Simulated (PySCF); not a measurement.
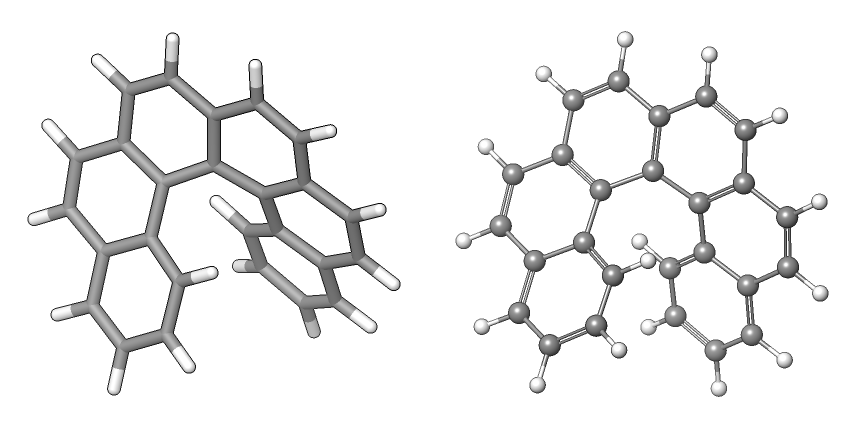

The same structure drawn twice, from different directions. Colours: carbon grey, hydrogen white.

The computed structure is the end point of a GFN2-xTB optimisation. No frequency run is at hand to confirm it as a minimum.

Describe the molecule.

The molecule is C26H16. As SMILES it reads `c1ccc2c(c1)ccc1ccc3ccc4ccc5ccccc5c4c3c12`. Independent rings (smallest set): 6 of 6 members, 6 of them aromatic. This geometry has C2 symmetry.

Run time: the calculation behind this (42 atoms in its input) took 3.9 min of wall time on 2 threads of Arm Neoverse V1, with a peak memory of 1.5 GiB. The host was shared with other jobs.
